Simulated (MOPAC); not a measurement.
# CaO (Calcium monoxide): AM1

What is the adiabatic ionisation energy of CaO (Calcium monoxide) at AM1? 

The calculation is run with MOPAC 23.2.5.

7 further runs of the same task are left out: 7 set aside as unsound or not needed.

## 1. Starting point

CaO has 2 atoms, charge 0, and is taken as a singlet. As SMILES, `[O]=[Ca]`. All atoms were displaced at random from a relaxed shape. The run starts from this shape.

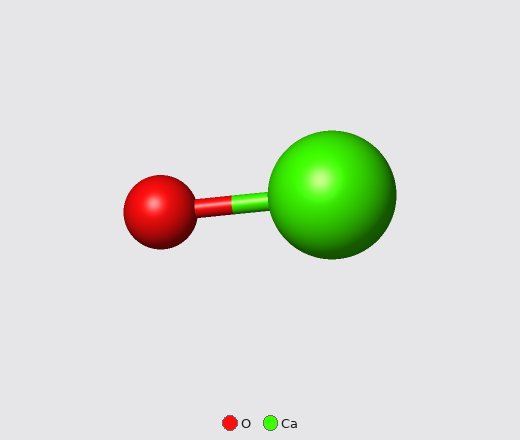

Viewed from a chosen angle; oxygen red, calcium green.

## 2. A structure relaxation at AM1

File input.mop:

```
DISP PRECISE MULLIK CYCLES=300 GNORM=0.02 EF AM1 AUX(PRECISION=6) T=10M THREADS=1
CaO
[O]=[Ca]
O      0.007815    -0.002639     0.006459
Ca    -0.007151     0.009954     1.840372
```

Command:

```bash
$ mopac input.mop
```

input.out:

```text
MOPAC v23.2.5
AM1 CALCULATION RESULTS

 *  AM1        - The AM1 Hamiltonian to be used
 *  PRECISE    - TIGHTER CRITERIA TO BE USED
 *  EF         - USE EF ROUTINE FOR MINIMUM SEARCH
 *  THREADS=1  - MULTI-THREADING NOT USED
 *  CYCLES=    - DO A MAXIMUM OF 300 STEPS
 *  GNORM      - EXIT WHEN GRADIENT NORM DROPS BELOW 0.020
 *  AUX        - OUTPUT AUXILIARY INFORMATION
 *  DISP       - PRINT DISPERSION AND HYDROGEN BOND ENERGIES
 *  MULLIK     - THE MULLIKEN ANALYSIS TO BE PERFORMED
DISP PRECISE MULLIK CYCLES=300 GNORM=0.02 EF AM1 AUX(PRECISION=6) T=10M THREADS=1
 CaO
 [O]=[Ca]
   ATOM   CHEMICAL          X               Y               Z
  NUMBER   SYMBOL      (ANGSTROMS)     (ANGSTROMS)     (ANGSTROMS)

     1       O          0.00781500  *  -0.00263900  *   0.00645900  *
     2      Ca         -0.00715100  *   0.00995400  *   1.84037200  *

          CARTESIAN COORDINATES

    NO.       ATOM           X           Y           Z

     1         O          0.0078     -0.0026      0.0065
     2        Ca         -0.0072      0.0100      1.8404

           Empirical Formula: O Ca  =     2 atoms

      MOLECULAR POINT GROUP   :   C*v

      RHF CALCULATION, NO. OF DOUBLY OCCUPIED LEVELS = 4

          Geometry optimization using EF

          DIAGONAL MATRIX USED AS START HESSIAN

 CYCLE:     1 TIME:   0.000 TIME LEFT: 10.00M  GRAD.:    33.891 HEAT:  21.66595
 CYCLE:     2 TIME:   0.000 TIME LEFT: 10.00M  GRAD.:    19.849 HEAT:  21.40549
 CYCLE:     3 TIME:   0.000 TIME LEFT: 10.00M  GRAD.:     1.149 HEAT:  21.23790
 CYCLE:     4 TIME:   0.008 TIME LEFT: 10.00M  GRAD.:     0.005 HEAT:  21.23730

     GRADIENT =  0.00520 IS LESS THAN CUTOFF =  0.02000

 -------------------------------------------------------------------------------
 DISP PRECISE MULLIK CYCLES=300 GNORM=0.02 EF AM1 AUX(PRECISION=6) T=10M THREADS=1
 CaO
 [O]=[Ca]

     GEOMETRY OPTIMISED USING EIGENVECTOR FOLLOWING (EF).
     SCF FIELD WAS ACHIEVED

                              AM1 CALCULATION

          FINAL HEAT OF FORMATION =         21.23730 KCAL/MOL =      88.85686 KJ/MOL

          TOTAL ENERGY            =      -7789.70657 KCAL/MOL = ELECTRONIC ENERGY + CORE-CORE REPULSION
          ENERGY OF ATOMS         =       7810.94387 KCAL/MOL
                              SUM =         21.23730 KCAL/MOL
          DISPERSION ENERGY       =          0.00000 KCAL/MOL
                              SUM =         21.23730 KCAL/MOL = FINAL HEAT OF FORMATION

          TOTAL ENERGY            =       -337.79365 EV
          ELECTRONIC ENERGY       =       -411.55038 EV
          CORE-CORE REPULSION     =         73.75673 EV
          COSMO AREA              =         88.26 SQUARE ANGSTROMS
          COSMO VOLUME            =         76.06 CUBIC ANGSTROMS

          GRADIENT NORM           =          0.00520          =       0.00368 PER ATOM
          IONIZATION POTENTIAL    =          7.988146 EV
          HOMO LUMO ENERGIES (EV) =         -7.988 -1.315
          NO. OF FILLED LEVELS    =          4
          MOLECULAR WEIGHT        =         56.0794         POINT GROUP:  C*v

          MOLECULAR DIMENSIONS (Angstroms)

            Atom       Atom       Distance
           Ca     2    O     1     1.87044
           Ca     2    O     1     0.00000
            O     1   Ca     2     0.00000

          SCF CALCULATIONS        =          7

          WALL-CLOCK TIME         =      0.016 SECONDS
          COMPUTATION TIME        =      0.010 SECONDS

   ATOM   CHEMICAL          X               Y               Z
  NUMBER   SYMBOL      (ANGSTROMS)     (ANGSTROMS)     (ANGSTROMS)

     1       O          0.00789053  *  -0.00273108  *  -0.01175117  *
     2      Ca         -0.00722653  *   0.01004608  *   1.85858217  *

                             CARTESIAN COORDINATES

   1    O        0.007890530    -0.002731076    -0.011751172
   2   Ca       -0.007226530     0.010046076     1.858582172

           Empirical Formula: O Ca  =     2 atoms

      MOLECULAR POINT GROUP   :   C*v

                  EIGENVALUES
 -28.95378  -8.45621  -7.98815  -7.98815  -1.31540   2.03773   2.03773   4.78230

              NET ATOMIC CHARGES AND DIPOLE CONTRIBUTIONS

  ATOM NO.   TYPE          CHARGE      No. of ELECS.   s-Pop       p-Pop
    1          O          -0.750279        6.7503     1.89533     4.85495
    2         Ca           0.750279        1.2497     0.21592     1.03380
 DIPOLE           X         Y         Z       TOTAL
 POINT-CHG.    -0.054     0.046     6.740     6.741
 HYBRID        -0.022     0.018     2.707     2.707
 SUM           -0.076     0.065     9.447     9.447

          ATOMIC ORBITAL ELECTRON POPULATIONS

     Atom    s        px        py        pz
    1  O   1.89533   1.59395   1.59395   1.66704
    2 Ca   0.21592   0.40604   0.40604   0.22172

           MULLIKEN POPULATION ANALYSIS

        MULLIKEN POPULATIONS AND CHARGES

      NO.  ATOM   POPULATION      CHARGE
        1    O     6.810826     -0.810826
        2   Ca     1.189174      0.810826

          Chemical-Potential Equalization

          Energy                    =                  NaN   kcal/mol
          Pot(1)                    =                  NaN   eV
          Dipole correction(1)      =                  NaN   au

 *                    *
 * JOB ENDED NORMALLY *
 *                    *

 TOTAL JOB TIME:             0.02 SECONDS

 == MOPAC DONE ==
```

It took 0.04 s on 1 thread of Arm Neoverse V1, shared host.

Step by step:

| step | energy from the first frame kept (eV) | largest force (eV/Å) |
| --- | --- | --- |
| 0 | 0.0000 | 1.0392 |
| 1 | -0.0113 | 0.6086 |
| 2 | -0.0186 | 0.0352 |
| 3 | -0.0186 | 0.0002 |

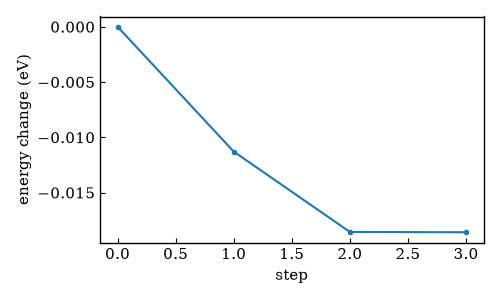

Energy along the run.

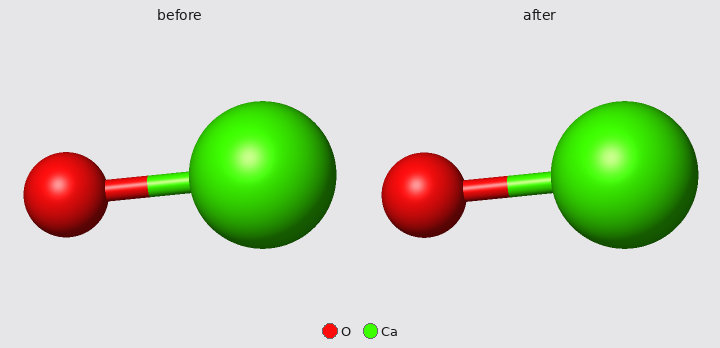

Before and after, at one scale.

After the run. Bond lengths: O1–Ca2 1.870 Å.

## 3. The doublet cation: a structure relaxation at AM1

File cao.mop:

```
DOUBLET DISP UHF GNORM=0.05 CHARGE=1 CYCLES=300 AM1 AUX(PRECISION=6) THREADS=1
CaO

O      0.007891 +1    -0.002731 +1    -0.011751 +1
Ca    -0.007227 +1     0.010046 +1     1.858582 +1
```

Command:

```bash
$ mopac cao.mop
```

cao.out:

```text
MOPAC v23.2.5
AM1 CALCULATION RESULTS

 *  AM1        - The AM1 Hamiltonian to be used
 *  DOUBLET    - SPIN STATE DEFINED AS A DOUBLET
 *  UHF        - UNRESTRICTED HARTREE-FOCK CALCULATION
 *
 *
 *
 *                 CHARGE ON SYSTEM = +1
 *
 *
 *
 *  THREADS=1  - MULTI-THREADING NOT USED
 *  CYCLES=    - DO A MAXIMUM OF 300 STEPS
 *  GNORM      - EXIT WHEN GRADIENT NORM DROPS BELOW 0.050
 *  AUX        - OUTPUT AUXILIARY INFORMATION
 *  DISP       - PRINT DISPERSION AND HYDROGEN BOND ENERGIES
DOUBLET DISP UHF GNORM=0.05 CHARGE=1 CYCLES=300 AM1 AUX(PRECISION=6) THREADS=1
 CaO

   ATOM   CHEMICAL          X               Y               Z
  NUMBER   SYMBOL      (ANGSTROMS)     (ANGSTROMS)     (ANGSTROMS)

     1       O          0.00789100  *  -0.00273100  *  -0.01175100  *
     2      Ca         -0.00722700  *   0.01004600  *   1.85858200  *

          CARTESIAN COORDINATES

    NO.       ATOM           X           Y           Z

     1         O          0.0079     -0.0027     -0.0118
     2        Ca         -0.0072      0.0100      1.8586

           Empirical Formula: O Ca  =     2 atoms

      MOLECULAR POINT GROUP   :   C*v

 DOUBLET STATE CALCULATION

          UHF CALCULATION, NO. OF ALPHA ELECTRONS =    4
                           NO. OF BETA  ELECTRONS =    3

          Geometry optimization using EF

          DIAGONAL MATRIX USED AS START HESSIAN

 CYCLE:     1 TIME:   0.000 TIME LEFT:  2.00D  GRAD.:   121.733 HEAT:  165.2774
 CYCLE:     2 TIME:   0.000 TIME LEFT:  2.00D  GRAD.:    57.345 HEAT:  161.2776
 CYCLE:     3 TIME:   0.000 TIME LEFT:  2.00D  GRAD.:    15.013 HEAT:  158.8839
 CYCLE:     4 TIME:   0.008 TIME LEFT:  2.00D  GRAD.:     2.793 HEAT:  158.7401
 CYCLE:     5 TIME:   0.000 TIME LEFT:  2.00D  GRAD.:     0.240 HEAT:  158.7349
 CYCLE:     6 TIME:   0.000 TIME LEFT:  2.00D  GRAD.:     0.035 HEAT:  158.7348

     GRADIENT =  0.03542 IS LESS THAN CUTOFF =  0.05000

 -------------------------------------------------------------------------------
 DOUBLET DISP UHF GNORM=0.05 CHARGE=1 CYCLES=300 AM1 AUX(PRECISION=6) THREADS=1
 CaO

     GEOMETRY OPTIMISED USING EIGENVECTOR FOLLOWING (EF).
     SCF FIELD WAS ACHIEVED

                              AM1 CALCULATION

          FINAL HEAT OF FORMATION =        158.73476 KCAL/MOL =     664.14625 KJ/MOL

          TOTAL ENERGY            =      -7652.20910 KCAL/MOL = ELECTRONIC ENERGY + CORE-CORE REPULSION
          ENERGY OF ATOMS         =       7810.94387 KCAL/MOL
                              SUM =        158.73476 KCAL/MOL
          DISPERSION ENERGY       =          0.00000 KCAL/MOL
                              SUM =        158.73476 KCAL/MOL = FINAL HEAT OF FORMATION

          TOTAL ENERGY            =       -331.83119 EV
          ELECTRONIC ENERGY       =       -400.84814 EV
          CORE-CORE REPULSION     =         69.01695 EV
          COSMO AREA              =         89.88 SQUARE ANGSTROMS
          COSMO VOLUME            =         77.65 CUBIC ANGSTROMS

          GRADIENT NORM           =          0.03542          =       0.02505 PER ATOM
          IONIZATION POTENTIAL    =         14.822784 EV
          ALPHA SOMO LUMO (EV)    =        -15.752 -6.766
          BETA  SOMO LUMO (EV)    =        -14.823 -6.745
          NO. OF ALPHA ELECTRONS  =          4
          NO. OF BETA  ELECTRONS  =          3
          MOLECULAR WEIGHT        =         56.0794         POINT GROUP:  C*v

          MOLECULAR DIMENSIONS (Angstroms)

            Atom       Atom       Distance
           Ca     2    O     1     2.03522
           Ca     2    O     1     0.00000
            O     1   Ca     2     0.00000

          SCF CALCULATIONS        =          7

          WALL-CLOCK TIME         =      0.008 SECONDS
          COMPUTATION TIME        =      0.010 SECONDS

   ATOM   CHEMICAL          X               Y               Z
  NUMBER   SYMBOL      (ANGSTROMS)     (ANGSTROMS)     (ANGSTROMS)

     1       O          0.00819885  *  -0.00313208  *  -0.09414342  *
     2      Ca         -0.00753485  *   0.01044708  *   1.94097442  *

                             CARTESIAN COORDINATES

   1    O        0.008198850    -0.003132080    -0.094143421
   2   Ca       -0.007534850     0.010447080     1.940974421

           Empirical Formula: O Ca  =     2 atoms

      MOLECULAR POINT GROUP   :   C*v

          ALPHA EIGENVALUES
 -37.59969 -17.23509 -16.14763 -15.75246  -6.76605  -4.03304  -3.94567  -1.86154

           BETA EIGENVALUES
 -33.73846 -15.20830 -14.82278  -6.74456  -5.28762  -3.89814  -1.74743  -1.52163

              NET ATOMIC CHARGES AND DIPOLE CONTRIBUTIONS

  ATOM NO.   TYPE          CHARGE      No. of ELECS.   s-Pop       p-Pop
    1          O          -0.465079        6.4651     1.92154     4.54354
    2         Ca           1.465079        0.5349     0.15808     0.37684
 DIPOLE           X         Y         Z       TOTAL
 POINT-CHG.    -0.057     0.049     7.335     7.335
 HYBRID        -0.017     0.015     2.258     2.259
 SUM           -0.074     0.064     9.593     9.594

          ATOMIC ORBITAL ELECTRON POPULATIONS

     Atom    s        px        py        pz
    1  O   1.92154   1.86492   0.96161   1.71701
    2 Ca   0.15808   0.13508   0.03844   0.20333

                    (SZ)    =    0.500000
                    (S**2)  =    0.755218

          ATOMIC ORBITAL SPIN POPULATIONS

    Atom   Total    s     px     py     pz
         Atomic
    1  O  1.0259  0.010  0.021  0.962  0.034
    2 Ca -0.0259 -0.025 -0.021  0.038 -0.018

 *                    *
 * JOB ENDED NORMALLY *
 *                    *

 TOTAL JOB TIME:             0.01 SECONDS

 == MOPAC DONE ==
```

Run time: 0.04 s. Hardware: 1 thread of Arm Neoverse V1, shared host.

Step by step:

| step | energy from the first frame kept (eV) | largest force (eV/Å) |
| --- | --- | --- |
| 0 | 0.0000 | 3.7327 |
| 1 | -0.1734 | 1.7584 |
| 2 | -0.2772 | 0.4603 |
| 3 | -0.2835 | 0.0856 |
| 4 | -0.2837 | 0.0074 |
| 5 | -0.2837 | 0.0011 |

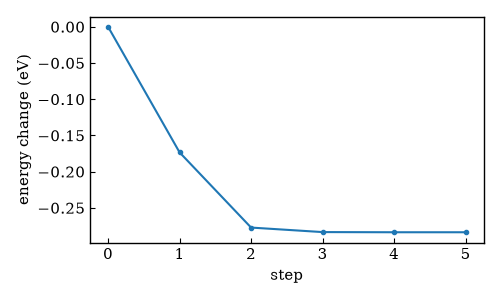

Energy along the run.

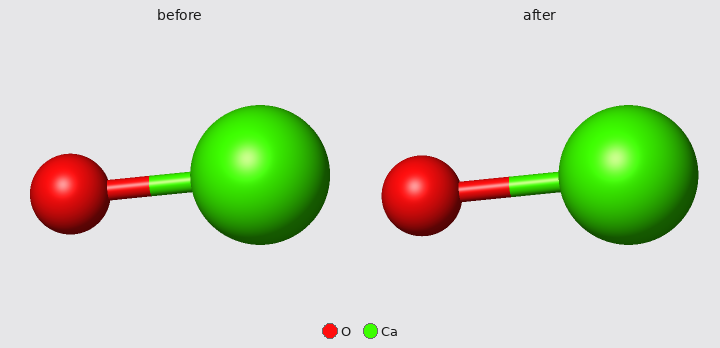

Before and after, at one scale.

After the run. Bond lengths: O1–Ca2 2.035 Å.

## 4. Summary of results

At AM1:

```
                                                               quantity           value
                                    run 1, AM1: total energy at the end    -12.41369 Eh
                                              run 1, AM1: dipole moment          9.45 D
                                                run 1, AM1: HOMO energy        -7.99 eV
                                                run 1, AM1: LUMO energy        -1.31 eV
                                              run 1, AM1: HOMO–LUMO gap         6.67 eV
                                                run 1, AM1: bond length         1.870 Å
                                          run 1, AM1: heat of formation   21.2 kcal/mol
                                doublet cation: total energy at the end    -12.19457 Eh
                             doublet cation: HOMO energy (over α and β)       -14.82 eV
                             doublet cation: LUMO energy (over α and β)        -6.77 eV
                                            doublet cation: bond length         2.035 Å
                                      doublet cation: heat of formation  158.7 kcal/mol
                                                   doublet cation: ⟨S²⟩           0.755
adiabatic ionisation energy (to the doublet cation, no zero-point term)        5.962 eV
```

The adiabatic ionisation energy (to the doublet cation, no zero-point term) is 5.96 eV (137 kcal/mol). The optimisation (run 1, AM1) took 3 steps and changed the energy by -0.019 eV. The optimisation (doublet cation) took 5 steps and changed the energy by -0.284 eV.
